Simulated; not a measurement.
# CoSi₂/CaF₂/CoSi₂, plane by plane

A film of CaF₂ between CoSi₂ on both sides, with empty space beyond the electrodes. The atoms were relaxed with PBE.

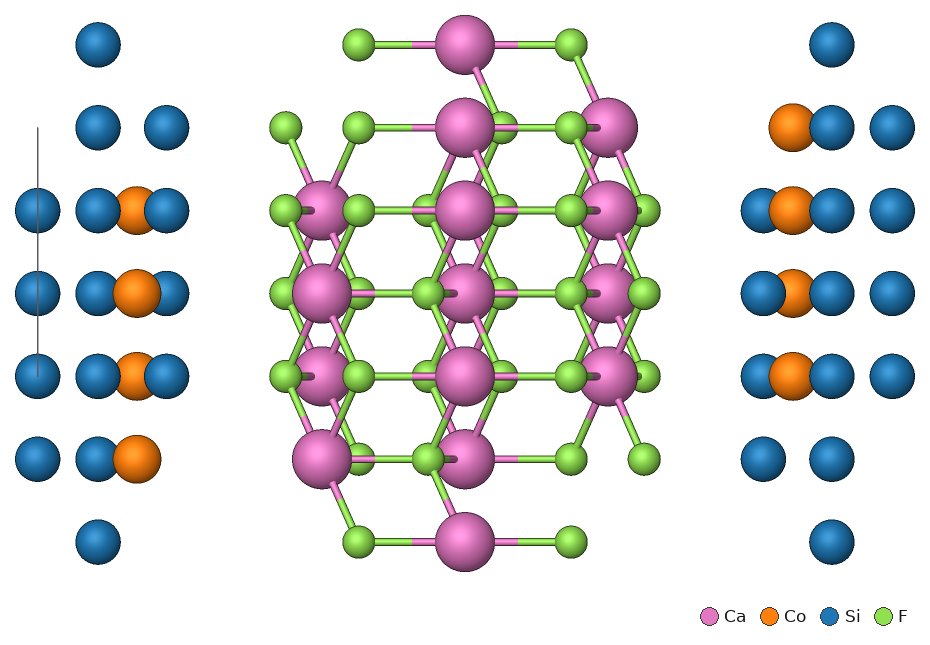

CaF₂ has the fluorite structure here. Left to right the picture shows four planes of CoSi₂, nine planes that each hold Ca or F, and four planes of CoSi₂. From its first to its last plane the CaF₂ film measures 8.20 Å. On both sides the electrode's nearest plane stands 2.73 Å away. To share one net in the plane, the materials are stretched (+) or compressed (−) along the interface: CaF₂ by −2.7 %.

| plane | atoms | distance to the next (Å) |
| --- | --- | --- |
| 1 | 1 Si | 1.38 |
| 2 | 1 Si | 0.89 |
| 3 | 1 Co | 0.68 |
| 4 | 1 Si | 2.73 |
| 5 | 1 F | 0.83 |
| 6 | 1 Ca | 0.84 |
| 7 | 1 F | 1.59 |
| 8 | 1 F | 0.84 |
| 9 | 1 Ca | 0.84 |
| 10 | 1 F | 1.59 |
| 11 | 1 F | 0.84 |
| 12 | 1 Ca | 0.83 |
| 13 | 1 F | 2.73 |
| 14 | 1 Si | 0.68 |
| 15 | 1 Co | 0.89 |
| 16 | 1 Si | 1.38 |
| 17 | 1 Si |  |

Run time: 40 s on 8 threads of Arm Neoverse V2, shared host (relaxation of atoms, PBE, Ca3Co2Si6F6, 17 atoms, k-mesh 8×8×1, cutoff 420 eV).
